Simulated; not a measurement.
# B3Ir: a trial structure relaxed, part 2 of 3

Where does B3Ir go from the start given, Ni3Sn (D0_19) type (P6_3/mmc, No. 194)?

DFT PBE, scalar-relativistic, plane waves, PAW. The steps go on from the part before.

## 4. Full relaxation

input.yaml

```yaml
crystal:
  lattice:
    - [4.2935228034, 0.0, 0.0]
    - [-2.1467614017, 3.7182998195, 0.0]
    - [0.0, 0.0, 4.9786788809]
  atoms:
    - { symbol: B, position: [0.798595284, 0.5971905679, 0.25] }
    - { symbol: B, position: [0.201404716, 0.798595284, 0.75] }
    - { symbol: B, position: [0.4028094321, 0.201404716, 0.25] }
    - { symbol: B, position: [0.201404716, 0.4028094321, 0.75] }
    - { symbol: B, position: [0.798595284, 0.201404716, 0.25] }
    - { symbol: B, position: [0.5971905679, 0.798595284, 0.75] }
    - { symbol: Ir, position: [0.3333333333, 0.6666666667, 0.25] }
    - { symbol: Ir, position: [0.6666666667, 0.3333333333, 0.75] }
basis:
  ecutwfc: 420
kpoints:
  mp_grid: { grid: [12, 12, 8] }
hamiltonian:
  xc: pbe
scf:
  occupations: { method: gaussian, width: 0.1 }
output:
  forces: true
  stress: true
  eigenvalues: true
relax:
  adjacent_minimum: "off"
  f_tol: 0.01
  max_steps: 80
  cell: { stress_tol: 0.05 }
```

Launch:

```bash
$ dft run input.yaml --threads 1 --pin off --max-ram 2560MiB --backend cpu --events-out ev --progress --plain --runs-dir out
```

Log:

```text
Warning: RAYON_NUM_THREADS=1 ignored (pool sized by the plan → 1); use --threads N
Engine: dft, x86_64-unknown-linux-gnu
Pseudopotentials: kind: paw
Pseudopotential: B, paw, valence charge 3, recommended cutoff 420 eV (normal), B.paw
Pseudopotential: Ir, paw, valence charge 17, recommended cutoff 420 eV (normal), Ir.paw
Functional definition: PBE
  parameter kappa = 0.804
  parameter beta = 0.06672455060314922
  exchange = pbe_x(kappa = kappa, mu = beta*pi^2/3)
  correlation = pbe_c(beta = beta)
Crystal: 8 atoms, lattice volume = 79.483 Å³
Basis set: ecut = 420 eV, 1511 PW (Γ), exchange–correlation on 60×60×72 points (8 copies of the dense FFT grid, shifted against one another)
Bands: 34, of which v1, the nominal top of the filled ones, is band 26 counted from 1 (25 counted from 0)
Symmetry: 24 space group operations
Space group: P63/mmc (ITA 194), of the structure as read, at distance tolerance 4.3e-5 Å
k-points: 95 of 1152
Non-local potential: B, projectors of the file, l = 0: 2, l = 1: 2, l = 2: 1
Non-local potential: Ir, projectors of the file, l = 0: 3, l = 1: 2, l = 2: 2, l = 3: 1
PAW form: soft (Blöchl's): semilocal exchange-correlation on the pseudo side does not see the compensation charge
PAW one-centre angular grid: B, 110 points (default); XC on 64 Gauss nodes
PAW one-centre angular grid: Ir, 590 points (default); XC on 64 Gauss nodes
Initial density: superposition of atomic densities (neutral atoms: chi_scale 0, normalization atom), corrected by the library's trained network
Initial wavefunctions: pseudopotential atomic-orbital guess
Functional: x = pbe(κ = 0.804, μ = 0.2195149727645171), c = pbe(β = 0.06672455060314922)
SCF iter   1: F=—  HF=-24801.983094 eV  |F-HF|=—  |Δ(HF+E_count)|=         —  Δρ=1.03e-2  dr2=8.59e-2  ethr=1.77e-3  ⟨swp⟩=5.5  Hψ=12962  notcnv=0  defer=29
preconditioner: auto → Kerker (q_TF=auto, 2.542 Å⁻¹)  [metal: Δε(μ)=0.006 eV  Ē_g=8.616 eV  σ=0.100 eV  W_gap=0.03  n_scr=22 (ndim 8)  ℏωp=25.0 eV  f_vac=0.000  D(μ)=1.00/eV (n_scr^D=2)]
SCF iter   2: F=—  HF=-24801.970371 eV  |F-HF|=—  |Δ(HF+E_count)|=   1.27e-2  Δρ=5.84e-3  dr2=2.80e-2  ethr=1.65e-4  ⟨swp⟩=1.0  Hψ=3990  notcnv=0  defer=29
SCF iter   3: F=—  HF=-24801.963821 eV  |F-HF|=—  |Δ(HF+E_count)|=   6.55e-3  Δρ=8.19e-4  dr2=4.92e-4  ethr=5.39e-5  ⟨swp⟩=2.2  Hψ=4626  notcnv=0  defer=29
SCF iter   4: F=—  HF=-24801.963756 eV  |F-HF|=—  |Δ(HF+E_count)|=   6.52e-5  Δρ=1.64e-4  dr2=3.31e-5  ethr=9.45e-7  ⟨swp⟩=2.5  Hψ=4768  notcnv=0  defer=29
SCF iter   5: F=—  HF=-24801.963763 eV  |F-HF|=—  |Δ(HF+E_count)|=   7.67e-6  Δρ=5.00e-5  dr2=3.53e-6  ethr=6.37e-8  ⟨swp⟩=2.1  Hψ=4407  notcnv=0  defer=29
SCF iter   6: F=—  HF=-24801.963764 eV  |F-HF|=—  |Δ(HF+E_count)|=   3.42e-7  Δρ=1.22e-5  dr2=1.27e-7  ethr=6.79e-9  ⟨swp⟩=2.0  Hψ=4442  notcnv=0  defer=29
SCF iter   7: F=-24801.963764 eV  HF=-24801.963764 eV  |F-HF|=1.28e-9  |Δ(HF+E_count)|=   6.15e-8  Δρ=1.84e-6  dr2=1.73e-9  ethr=1.92e-10  ⟨swp⟩=8.4  Hψ=12499  notcnv=0
SCF 1 converged in 7 iterations: F = -24801.963764 eV  dr2 = 1.73e-9
relax step   1: F+E_penalty+E_count = -24801.96376358 eV  Δ(F+E_penalty+E_count) = +0.000e0 eV  max|allowed force component| = 4.265e-2 eV/Å  Δτ_max = 0.0000 Å  P = -0.082 GPa  Ω = 79.483 Å³  (7 SCF iters, dr2 threshold 1.00e-7 eV, accepted)
Crystal: 8 atoms, lattice volume = 79.262 Å³
Initial density: handed on by an earlier stage of this run
Initial wavefunctions: those handed on with the density
iter 1 solved again at ethr=1.44e-6 eV; its pass at ethr=3.10e-3 eV (dr2=7.48e-4 eV) is discarded
SCF iter   1: F=—  HF=-24801.965538 eV  |F-HF|=—  |Δ(HF+E_count)|=         —  Δρ=8.22e-4  dr2=6.29e-4  ethr=1.44e-6  ⟨swp⟩=3.0  Hψ=15323  notcnv=0
preconditioner: auto → Kerker (q_TF=auto, 2.543 Å⁻¹)  [metal: Δε(μ)=0.011 eV  Ē_g=8.609 eV  σ=0.100 eV  W_gap=0.06  n_scr=22 (ndim 8)  ℏωp=25.0 eV  f_vac=0.000  D(μ)=1.09/eV (n_scr^D=2)]
SCF iter   2: F=—  HF=-24801.965465 eV  |F-HF|=—  |Δ(HF+E_count)|=   7.28e-5  Δρ=4.38e-4  dr2=1.84e-4  ethr=1.21e-6  ⟨swp⟩=1.0  Hψ=3230  notcnv=0
SCF iter   3: F=—  HF=-24801.965426 eV  |F-HF|=—  |Δ(HF+E_count)|=   3.96e-5  Δρ=5.67e-5  dr2=3.92e-6  ethr=3.54e-7  ⟨swp⟩=2.3  Hψ=4689  notcnv=0
iter 4 did not close the SCF: its close was put off for the readings that it lacked (scf_convergence_deferred on its scf_iter line)
SCF iter   4: F=-24801.965424 eV  HF=-24801.965425 eV  |F-HF|=3.06e-8  |Δ(HF+E_count)|=   1.06e-6  Δρ=1.06e-5  dr2=9.09e-8  ethr=7.54e-9  ⟨swp⟩=2.0  Hψ=4844  notcnv=0
iter 5 did not close the SCF: its close was put off for the readings that it lacked (scf_convergence_deferred on its scf_iter line)
SCF iter   5: F=-24801.965425 eV  HF=-24801.965425 eV  |F-HF|=1.15e-9  |Δ(HF+E_count)|=   4.92e-9  Δρ=2.63e-6  dr2=8.01e-9  ethr=1.75e-10  ⟨swp⟩=2.3  Hψ=4704  notcnv=0
SCF iter   6: F=-24801.965425 eV  HF=-24801.965425 eV  |F-HF|=3.27e-11  |Δ(HF+E_count)|=  1.24e-10  Δρ=6.47e-7  dr2=4.96e-10  ethr=1.54e-11  ⟨swp⟩=1.1  Hψ=8512  notcnv=0
SCF 2 converged in 6 iterations: F = -24801.965425 eV  dr2 = 4.96e-10
relax step   2: F+E_penalty+E_count = -24801.96542453 eV  Δ(F+E_penalty+E_count) = -1.661e-3 eV  max|allowed force component| = 3.642e-2 eV/Å  Δτ_max = 0.0009 Å  P = +0.011 GPa  Ω = 79.262 Å³  energy of the carried Pulay correction = +3.129e-4 eV  (6 SCF iters, dr2 threshold 8.00e-7 eV, accepted)
Crystal: 8 atoms, lattice volume = 79.123 Å³
Basis set: ecut = 420 eV, 1523 PW (Γ), exchange–correlation on 60×60×72 points (8 copies of the dense FFT grid, shifted against one another)
iter 1 solved again at ethr=1.36e-5 eV; its pass at ethr=3.10e-3 eV (dr2=7.06e-3 eV) is discarded
SCF iter   1: F=—  HF=-24801.966221 eV  |F-HF|=—  |Δ(HF+E_count)|=         —  Δρ=2.95e-3  dr2=5.73e-3  ethr=1.36e-5  ⟨swp⟩=1.7  Hψ=15068  notcnv=0
preconditioner: auto → Kerker (q_TF=auto, 2.544 Å⁻¹)  [metal: Δε(μ)=0.025 eV  Ē_g=8.601 eV  σ=0.100 eV  W_gap=0.14  n_scr=20 (ndim 8)  ℏωp=25.0 eV  f_vac=0.000  D(μ)=1.23/eV (n_scr^D=2)]
SCF iter   2: F=—  HF=-24801.965516 eV  |F-HF|=—  |Δ(HF+E_count)|=   7.05e-4  Δρ=1.63e-3  dr2=1.84e-3  ethr=1.10e-5  ⟨swp⟩=1.0  Hψ=3230  notcnv=0
SCF iter   3: F=—  HF=-24801.965114 eV  |F-HF|=—  |Δ(HF+E_count)|=   4.02e-4  Δρ=1.79e-4  dr2=3.13e-5  ethr=3.53e-6  ⟨swp⟩=2.5  Hψ=4834  notcnv=0
SCF iter   4: F=—  HF=-24801.965115 eV  |F-HF|=—  |Δ(HF+E_count)|=   1.45e-6  Δρ=3.72e-5  dr2=4.77e-7  ethr=6.02e-8  ⟨swp⟩=2.1  Hψ=4752  notcnv=0
iter 5 did not close the SCF: its close was put off for the readings that it lacked (scf_convergence_deferred on its scf_iter line)
SCF iter   5: F=-24801.965116 eV  HF=-24801.965116 eV  |F-HF|=1.39e-8  |Δ(HF+E_count)|=   2.64e-7  Δρ=6.25e-6  dr2=2.61e-8  ethr=9.18e-10  ⟨swp⟩=2.1  Hψ=4798  notcnv=0
SCF iter   6: F=-24801.965116 eV  HF=-24801.965116 eV  |F-HF|=2.62e-10  |Δ(HF+E_count)|=   1.97e-8  Δρ=1.21e-6  dr2=1.40e-9  ethr=5.02e-11  ⟨swp⟩=2.6  Hψ=10387  notcnv=0
SCF 3 converged in 6 iterations: F = -24801.965116 eV  dr2 = 1.40e-9
relax step   3: F+E_penalty+E_count = -24801.96511577 eV  Δ(F+E_penalty+E_count) = +3.088e-4 eV  max|allowed force component| = 2.184e-3 eV/Å  Δτ_max = 0.0065 Å  P = -1.472 GPa  Ω = 79.123 Å³  energy of the carried Pulay correction = +5.115e-4 eV  (6 SCF iters, dr2 threshold 4.61e-7 eV, rejected (line search))
[... 11 lines left out ...]
relax step   4: F+E_penalty+E_count = -24801.96730187 eV  Δ(F+E_penalty+E_count) = -1.877e-3 eV  max|allowed force component| = 7.354e-3 eV/Å  Δτ_max = 0.0022 Å  P = +0.131 GPa  Ω = 78.958 Å³  energy of the carried Pulay correction = +7.462e-4 eV  (7 SCF iters, accepted)
[... 11 lines left out ...]
relax step   5: F+E_penalty+E_count = -24801.96823410 eV  Δ(F+E_penalty+E_count) = -9.322e-4 eV  max|allowed force component| = 5.342e-4 eV/Å  Δτ_max = 0.0019 Å  P = -0.009 GPa  Ω = 78.704 Å³  energy of the carried Pulay correction = +1.109e-3 eV  (6 SCF iters, dr2 threshold 2.17e-7 eV, accepted)
[... 16 lines left out ...]
relax step   6: F+E_penalty+E_count = -24801.96751773 eV  Δ(F+E_penalty+E_count) = +7.164e-4 eV  max|allowed force component| = 4.846e-4 eV/Å  Δτ_max = 0.0000 Å  P = -0.014 GPa  Ω = 78.704 Å³  stress off target by 8.86e-2 GPa  SCF on the basis re-selected at this cell (its energy is not comparable with the rows above)  (8 SCF iters)
[... 12 lines left out ...]
relax step   7: F+E_penalty+E_count = -24801.96768533 eV  Δ(F+E_penalty+E_count) = -1.676e-4 eV  max|allowed force component| = 1.260e-4 eV/Å  Δτ_max = 0.0004 Å  P = -0.002 GPa  Ω = 78.599 Å³  energy of the carried Pulay correction = +1.146e-4 eV  (6 SCF iters, dr2 threshold 1.96e-8 eV, accepted)
iter 1 solved again at ethr=7.12e-8 eV; its pass at ethr=3.10e-3 eV (dr2=3.70e-5 eV) is discarded
SCF iter   1: F=—  HF=-24801.967586 eV  |F-HF|=—  |Δ(HF+E_count)|=         —  Δρ=5.51e-6  dr2=2.96e-9  ethr=7.12e-8  ⟨swp⟩=3.6  Hψ=21570  notcnv=0
eigensolver tolerance schedule: the retry pair's looser diagonalisation over-reported the residual by 12496.02 of it (diagonalisation noise at 0.40 of the residual, at the tolerance the schedule requests for it); recorded, not acted on — ethr = c·dr2/N_el stays at c = 1.0e-1
preconditioner: auto → Kerker (q_TF=auto, 2.547 Å⁻¹)  [metal: Δε(μ)=0.023 eV  Ē_g=8.651 eV  σ=0.100 eV  W_gap=0.13  n_scr=20 (ndim 8)  ℏωp=25.1 eV  f_vac=0.000  D(μ)=1.19/eV (n_scr^D=2)]
SCF iter   2: F=—  HF=-24801.967596 eV  |F-HF|=—  |Δ(HF+E_count)|=   1.03e-5  Δρ=3.02e-6  dr2=9.34e-10  ethr=5.70e-12  ⟨swp⟩=3.2  Hψ=7313  notcnv=0
iter 3 did not close the SCF: its close was put off for the readings that it lacked (scf_convergence_deferred on its scf_iter line)
SCF iter   3: F=-24801.967596 eV  HF=-24801.967596 eV  |F-HF|=3.64e-12  |Δ(HF+E_count)|=   4.82e-9  Δρ=2.83e-7  dr2=3.10e-11  ethr=1.80e-12  ⟨swp⟩=2.0  Hψ=4949  notcnv=0
iter 4 did not close the SCF: its close was put off for the readings that it lacked (scf_convergence_deferred on its scf_iter line)
SCF iter   4: F=-24801.967596 eV  HF=-24801.967596 eV  |F-HF|=3.64e-12  |Δ(HF+E_count)|=  1.09e-11  Δρ=1.08e-7  dr2=6.35e-12  ethr=1.00e-12  ⟨swp⟩=1.0  Hψ=3230  notcnv=0
iter 5 did not close the SCF: its close was put off for the readings that it lacked (scf_convergence_deferred on its scf_iter line)
SCF iter   5: F=-24801.967596 eV  HF=-24801.967596 eV  |F-HF|=1.09e-11  |Δ(HF+E_count)|=  3.64e-12  Δρ=2.36e-8  dr2=5.73e-13  ethr=1.00e-12  ⟨swp⟩=1.0  Hψ=3230  notcnv=0
iter 6 did not close the SCF: its close was put off for the readings that it lacked (scf_convergence_deferred on its scf_iter line)
SCF iter   6: F=-24801.967596 eV  HF=-24801.967596 eV  |F-HF|=7.28e-12  |Δ(HF+E_count)|=  3.64e-12  Δρ=8.58e-9  dr2=5.67e-14  ethr=1.00e-12  ⟨swp⟩=1.0  Hψ=3230  notcnv=0
SCF iter   7: F=-24801.967596 eV  HF=-24801.967596 eV  |F-HF|=3.64e-12  |Δ(HF+E_count)|=    0.00e0  Δρ=2.96e-9  dr2=5.40e-15  ethr=1.00e-12  ⟨swp⟩=1.0  Hψ=6904  notcnv=0
SCF 8 converged in 7 iterations: F = -24801.967596 eV  dr2 = 5.40e-15
relax step   8: F+E_penalty+E_count = -24801.96759645 eV  Δ(F+E_penalty+E_count) = +8.888e-5 eV  max|allowed force component| = 1.496e-4 eV/Å  Δτ_max = 0.0000 Å  P = -0.003 GPa  Ω = 78.599 Å³  stress off target by 1.41e-2 GPa  SCF on the basis re-selected at this cell (its energy is not comparable with the rows above)  (7 SCF iters)
basis re-selected at this cell: Δ(F+E_penalty+E_count) = +8.888e-5 eV, ΔP = -0.001 GPa vs the last step (what re-selecting the basis moved, of the pressure what is left beyond the Pulay correction that the steps carried, after the strain that the cell walked since its last selection, with what the two solves' SCF thresholds leave and, on support functions, any second-order correction that the steps lacked; it is no measure of the basis error at this ecutwfc). This SCF's stress stands 1.41e-2 GPa from its target on what of the cell is left free (relax.cell.stress_tol is 5.00e-2 GPa) and its largest allowed force component is 1.50e-4 eV/Å (relax.f_tol is 1.00e-2 eV/Å): within both
SCF converged after 7 iterations
Free energy (F): -24801.967596 eV
Harris-Foulkes:  -24801.967596 eV  (|F-HF|=3.64e-12)
Internal energy: -24801.961640 eV  (E = F + TS)
E sigma→0 (E₀):  -24801.964618 eV
Entropy (-TS):   -0.005956 eV (-0.745 meV/atom)
Fermi energy:    14.164242 eV
--- Per-component energies (eV) ---
  E_band       = -406.207416
  E_kinetic    = 1527.556498
  E_local      = -3792.706708  (includes V_loc(G=0)·N_el)
  E_nonlocal   = 214.929918
  E_hartree    = 1474.402110
  E_xc         = -725.490324
  E_vxc        = -824.897347  (∫ρ·V_xc dr)
  E_paw        = -18918.237811  (= ΣΔE_a)
  E_vpaw       = -479.894071  (= ΣTr[D̂ρ^β])
  E_aug_tail   = 0.000076  (compensation charges beyond the density's cutoff)
  E_ewald      = -4582.415398
  E_smearing   = -0.005956  (= −TS)
  E_closure    = -0.000000  (closes the sum)
  Σ components = -24801.967596   (vs F -24801.967596, Δ=0.00e0)
--- Forces (eV/Å), atoms counted from 1 ---
  atom   1  B     -0.00000000    -0.00014962     0.00000000
  atom   2  B      0.00012958    -0.00007481     0.00000000
  atom   3  B      0.00012958     0.00007481     0.00000000
  atom   4  B      0.00000000     0.00014962     0.00000000
  atom   5  B     -0.00012958     0.00007481     0.00000000
  atom   6  B     -0.00012958    -0.00007481     0.00000000
  atom   7  Ir     0.00000000     0.00000000     0.00000000
  atom   8  Ir    -0.00000000     0.00000000     0.00000000
  max |Σ_I F_I| component: 4.63e-17 eV/Å
--- Stress (GPa, compression-positive) ---
        0.002572      -0.000000       0.000000
       -0.000000       0.002572       0.000000
        0.000000       0.000000      -0.014126
  P = ⅓ Tr σ = -0.0030 GPa (-0.030 kbar)
--- Band table (eV; the first three rows and the last of 95) ---
  k-point 0: bands = ["-78.1435", "-78.1421", "-35.1551", "-35.1551", "-35.1391", "-35.1391", "-34.9634", "-34.9277", "0.2592", "2.5115", "7.5469", "7.5469", "7.8448", "7.8448", "7.9277", "8.2626", "9.9129", "10.2436", "10.2436", "11.8476", "11.8476", "12.3267", "12.3866", "12.3866", "12.4362", "12.4362", "14.1762", "14.3423", "18.0476", "18.0476", "18.2284", "18.2284", "19.0620", "19.0620"]
  k-point 1: bands = ["-78.1435", "-78.1422", "-35.1545", "-35.1545", "-35.1397", "-35.1397", "-34.9621", "-34.9291", "0.3444", "2.4522", "7.5343", "7.5343", "7.7549", "7.8017", "7.8017", "8.3224", "10.0179", "10.3361", "10.3361", "11.5213", "11.9189", "11.9189", "12.3443", "12.3443", "12.4177", "12.4177", "14.5892", "14.9897", "18.0453", "18.0453", "18.2071", "18.2071", "19.0890", "19.0890"]
  k-point 2: bands = ["-78.1433", "-78.1423", "-35.1527", "-35.1527", "-35.1414", "-35.1414", "-34.9583", "-34.9330", "0.5915", "2.2523", "7.5089", "7.5089", "7.5428", "7.7009", "7.7009", "8.4744", "10.0499", "10.3395", "10.5846", "10.5846", "12.0716", "12.0716", "12.1231", "12.1231", "12.4870", "12.4870", "15.3519", "16.1570", "18.0338", "18.0338", "18.1490", "18.1490", "19.1696", "19.1696"]
  k-point 94: bands = ["-78.1429", "-78.1429", "-35.1476", "-35.1476", "-35.1470", "-35.1470", "-34.9442", "-34.9442", "2.5969", "2.5969", "5.4013", "5.4013", "6.8046", "6.8046", "8.3651", "8.3651", "8.7965", "8.7965", "10.8143", "10.8143", "12.1686", "12.1686", "12.7380", "12.7380", "13.8543", "13.8543", "16.6445", "16.6445", "18.2963", "18.2963", "18.5201", "18.5201", "18.6067", "18.6067"]
--- Relaxed structure (6 steps of the walk, 5 accepted, 2 SCFs on fresh bases) ---
  F+E_penalty+E_count = -24801.96759645 eV   max|allowed force component| = 1.496e-4 eV/Å   (the final SCF, on the basis selected at the relaxed cell)
  cell:  # Å, volume = 78.5988 Å³
    - [4.307582729619414, 0.0, 0.0]
    - [-2.153791364809707, 3.730476072753527, 0.0]
    - [0.0, 0.0, 4.891228515964039]
  atoms:
    - { symbol: B, position: [0.7978645053725614, 0.5957290107451227, 0.24999999999999994] }
    - { symbol: B, position: [0.20213549462743868, 0.7978645053725613, 0.7499999999999999] }
    - { symbol: B, position: [0.40427098925487737, 0.20213549462743868, 0.24999999999999994] }
    - { symbol: B, position: [0.20213549462743868, 0.40427098925487737, 0.7499999999999999] }
    - { symbol: B, position: [0.7978645053725613, 0.20213549462743868, 0.24999999999999994] }
    - { symbol: B, position: [0.5957290107451225, 0.7978645053725613, 0.7499999999999999] }
    - { symbol: Ir, position: [0.33333333333333326, 0.6666666666666666, 0.24999999999999994] }
    - { symbol: Ir, position: [0.6666666666666666, 0.33333333333333326, 0.7499999999999999] }
```

Wall time 1.8 min (1 thread of Intel Xeon Platinum 8375C at 2.90GHz (Ice Lake), shared host); peak memory 0.54 GiB.

Step by step:

| step | E - E(step 1) (eV/cell) | largest force component (eV/Å) | pressure (GPa) | volume (Å³) |
| --- | --- | --- | --- | --- |
| 1 | 0.0000 | 0.0426 | -0.08 | 79.48 |
| 2 | -0.0017 | 0.0364 | 0.01 | 79.26 |
| 3 | -0.0014 | 0.0022 | -1.47 | 79.12 |
| 4 | -0.0035 | 0.0074 | 0.13 | 78.96 |
| 5 | -0.0045 | 0.0005 | -0.01 | 78.70 |
| 6 | -0.0038 | 0.0005 | -0.01 | 78.70 |
| 7 | -0.0039 | 0.0001 | 0.00 | 78.60 |
| 8 | -0.0038 | 0.0001 | 0.00 | 78.60 |

Step 1 is the start. Steps 6, 8 each repeat the geometry before them on a plane-wave basis chosen anew, so the energy can jump there without any move. Step 3 was tried and not accepted.

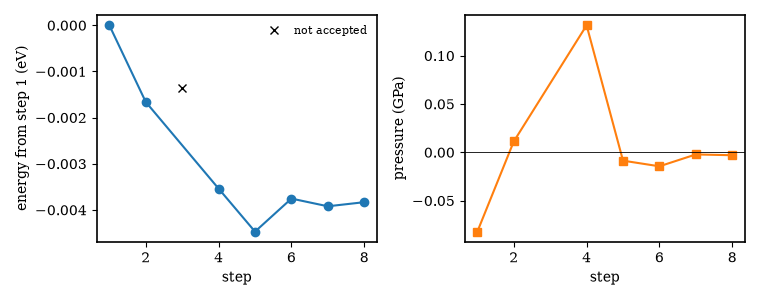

Energy and pressure along the relaxation.

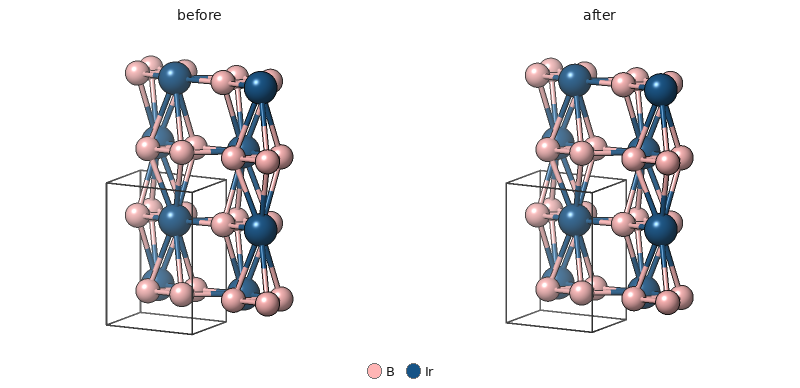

Before and after, at one scale.

|  | before | after | change |
| --- | --- | --- | --- |
| a (Å) | 4.294 | 4.308 | +0.3 % |
| b (Å) | 4.294 | 4.308 | +0.3 % |
| c (Å) | 4.979 | 4.891 | -1.8 % |
| volume (Å³/atom) | 9.94 | 9.82 | -1.1 % |
| shortest distance (Å) | 1.699 | 1.695 | -0.2 % |
| space group (0.01 Å) | P6_3/mmc | P6_3/mmc | same |

Forces and stress were held to the start's 24 operations: a distortion of lower symmetry was not tested.

## 5. Reference for the rattle test

input.yaml

```yaml
crystal:
  lattice:
    - [4.3075827296, 0.0, 0.0]
    - [-2.1537913648, 3.7304760728, 0.0]
    - [0.0, 0.0, 4.891228516]
  atoms:
    - { symbol: B, position: [0.7978645054, 0.5957290107, 0.25] }
    - { symbol: B, position: [0.2021354946, 0.7978645054, 0.75] }
    - { symbol: B, position: [0.4042709893, 0.2021354946, 0.25] }
    - { symbol: B, position: [0.2021354946, 0.4042709893, 0.75] }
    - { symbol: B, position: [0.7978645054, 0.2021354946, 0.25] }
    - { symbol: B, position: [0.5957290107, 0.7978645054, 0.75] }
    - { symbol: Ir, position: [0.3333333333, 0.6666666667, 0.25] }
    - { symbol: Ir, position: [0.6666666667, 0.3333333333, 0.75] }
basis:
  ecutwfc: 420
kpoints:
  mp_grid: { grid: [6, 6, 6] }
hamiltonian:
  xc: pbe
scf:
  occupations: { method: gaussian, width: 0.1 }
output:
  forces: true
  stress: true
  eigenvalues: true
```

Launch:

```bash
$ dft run input.yaml --threads 1 --pin off --max-ram 2560MiB --backend cpu --events-out ev --progress --plain --runs-dir out
```

Log, shortened:

```text
[...]
SCF converged after 7 iterations
Free energy (F): -24801.946018 eV
[...]
E sigma→0 (E₀):  -24801.941072 eV
Entropy (-TS):   -0.009893 eV (-1.237 meV/atom)
Fermi energy:    14.084429 eV
[...]
--- Forces (eV/Å), atoms counted from 1 ---
  atom   1  B      0.00000000     0.02147811     0.00000000
  atom   2  B     -0.01860059     0.01073906    -0.00000000
  atom   3  B     -0.01860059    -0.01073906    -0.00000000
[...]
  atom   5  B      0.01860059    -0.01073906     0.00000000
  atom   6  B      0.01860059     0.01073906     0.00000000
  atom   7  Ir     0.00000000    -0.00000000    -0.00000000
  atom   8  Ir     0.00000000     0.00000000     0.00000000
[...]
--- Stress (GPa, compression-positive) ---
       -0.058576      -0.000000      -0.000000
       -0.000000      -0.058576       0.000000
       -0.000000       0.000000       0.375966
  P = ⅓ Tr σ = 0.0863 GPa (0.863 kbar)
--- Band table (eV; the first three rows and the last of 28) ---
[...]
```

Wall time 3.9 s (1 thread of Intel Xeon Platinum 8375C at 2.90GHz (Ice Lake), shared host); peak memory 0.41 GiB.

(Part 2 of 3 ends here.)
